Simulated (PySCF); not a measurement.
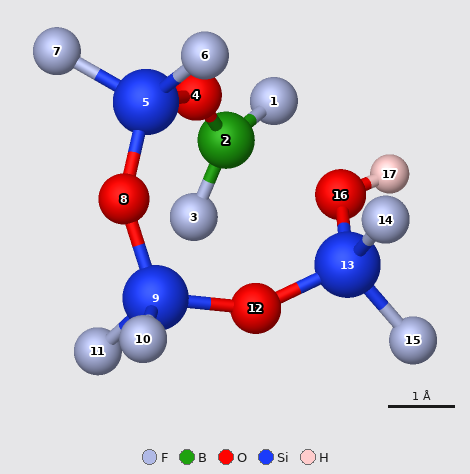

The structure (ball-and-stick view, seen at a tilt; atoms are numbered from 1 in the order of the input).

## Run report: BSi3HO4F8, excited-state calculation

System: BSi3HO4F8.
Method: TDDFT PBE/pcseg-1, vertical, gas phase, core orbitals frozen in the response (PySCF 2.14.0).

The geometry comes from this level: GFN2-xTB.

Input file
```
{"job": {"kind": "uv", "xc": "PBE", "basis": "pcseg-1", "nstates": 3, "ntriplets": 2, "tda": false}, "charge": 0, "multiplicity": 1}
F     -3.022958    -0.670181     0.888859
B     -1.795653    -0.195664     0.999107
F     -0.998385    -0.845096     1.830593
O     -1.513900     1.025888     0.557444
Si    -0.342914     2.077806     0.302803
F     -0.467912     2.547924    -1.200363
F     -0.553800     3.330546     1.236272
O      1.140033     1.533653     0.567101
Si     2.050559     0.219602     0.562627
F      3.449152     0.612662    -0.049275
F      2.283888    -0.295021     2.032162
O      1.435029    -0.975502    -0.305365
Si     0.327899    -1.499880    -1.320037
F      0.451236    -0.754210    -2.711369
F      0.631925    -3.024964    -1.606000
O     -1.152503    -1.309966    -0.728842
H     -1.921696    -1.777597    -1.055717
```

The first line tells a small driver script what to run in PySCF; the rest is the geometry in Å.

Run on 1 CPU thread, shared host.

Run as:
```bash
OMP_NUM_THREADS=1 python <driver script> task.json out
```

Output
```
coarse grid: 19616 points
cycle   1  E = -1991.8839724654  dE =  2.901e+00  |g| = 1.717e+00  |ddm| = 5.208e+00
cycle   2  E = -1990.8703312974  dE =  1.014e+00  |g| = 2.971e+00  |ddm| = 3.280e+00
cycle   3  E = -1992.3950548033  dE = -1.525e+00  |g| = 7.120e-02  |ddm| = 2.073e+00
cycle   4  E = -1992.3950891158  dE = -3.431e-05  |g| = 7.449e-02  |ddm| = 9.662e-02
cycle   5  E = -1992.3959647668  dE = -8.757e-04  |g| = 1.171e-02  |ddm| = 4.737e-02
cycle   6  E = -1992.3959832154  dE = -1.845e-05  |g| = 5.515e-03  |ddm| = 1.120e-02
cycle   7  E = -1992.3959884333  dE = -5.218e-06  |g| = 1.274e-03  |ddm| = 4.133e-03
final grid: 190024 points
cycle   8  E = -1992.6243118570  dE = -6.023e-05  |g| = 1.711e-02  |ddm| = 3.069e-02
cycle   9  E = -1992.6241769562  dE =  1.349e-04  |g| = 3.236e-02  |ddm| = 2.973e-02
cycle  10  E = -1992.6243624988  dE = -1.855e-04  |g| = 2.358e-03  |ddm| = 1.987e-02
cycle  11  E = -1992.6243634252  dE = -9.263e-07  |g| = 2.986e-04  |ddm| = 1.727e-03
cycle  12  E = -1992.6243634397  dE = -1.459e-08  |g| = 7.171e-05  |ddm| = 2.449e-04
cycle  13  E = -1992.6243634406  dE = -8.413e-10  |g| = 2.894e-05  |ddm| = 6.663e-05
```

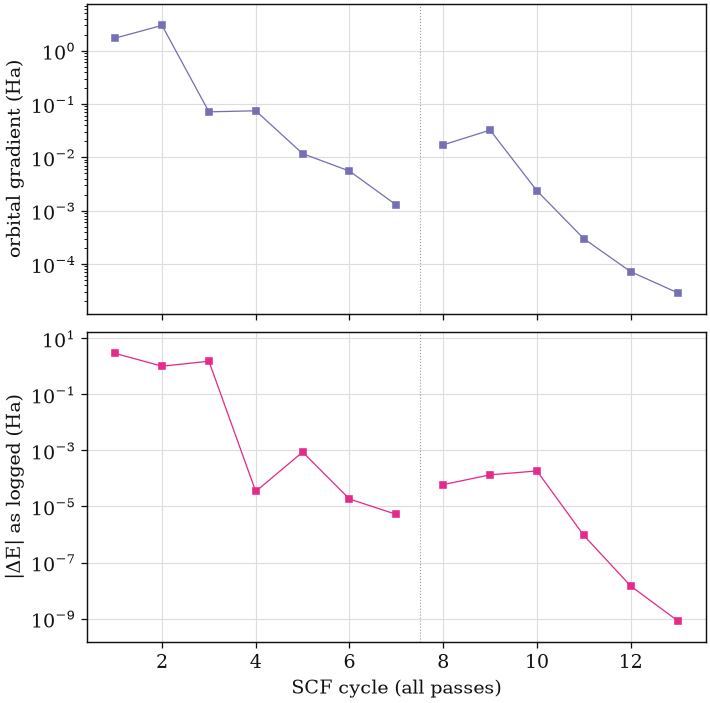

Convergence of the self-consistent field: orbital gradient and size of the energy change against the SCF cycle. The dotted line marks the change from a coarse to the final integration grid. The first 7 cycles use a coarse grid, the final grid takes over at cycle 8, and the field converges after 13 cycles in all.

```
converged SCF energy = -1992.6243634406

Static polarisability (au): isotropic 70.859, principal 64.148 72.958 75.471

Singlet excitations
state   eV       nm        f      main configurations
  1   7.7601    159.8   0.00141   H->L 1.00
  2   8.0083    154.8   0.00161   H-1->L 0.99
  3   8.2576    150.1   0.00339   H-2->L 0.93

Triplet excitations (Tamm-Dancoff, eV): 7.6761 7.8271
```

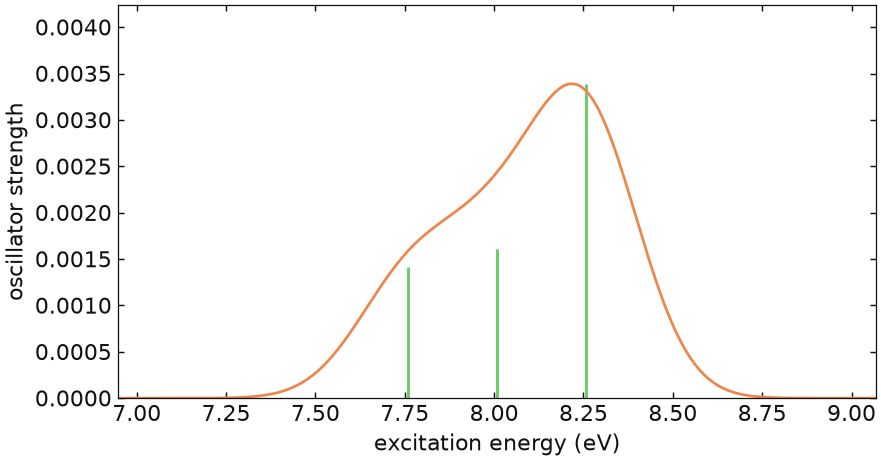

Computed excitations as sticks (degenerate states added up, dark ones marked on the axis), with a Gaussian envelope of 0.35 eV full width at half maximum, scaled to the tallest. Of the 3 states the lowest lies at 7.76 eV (f = 0.001); the strongest line is at 8.26 eV, or 150 nm (f = 0.003).

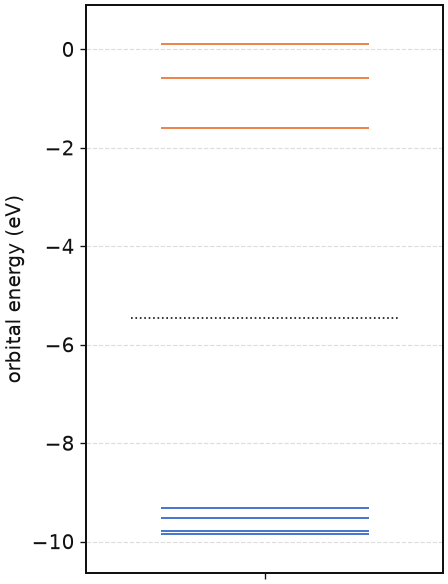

Orbital energies near the frontier; the dotted line parts filled from empty levels, and levels within 0.02 eV of each other stand side by side. Highest filled −9.32 eV, lowest empty −1.60 eV, 7.72 eV apart.

Key numbers

| quantity | value |
| --- | --- |
| outcome | converged |
| total energy | −1992.624363 hartree |
| HOMO | −9.32 eV |
| LUMO | −1.60 eV |
| dipole moment | 2.32 D |
| mean polarisability | 70.86 a.u. |
| lowest singlet excitation | 7.76 eV |
| wall time | 69 s |
| peak memory | 1.1 GiB |

Hardware used: one thread of Intel Xeon Platinum 8488C. The machine was shared with other jobs.
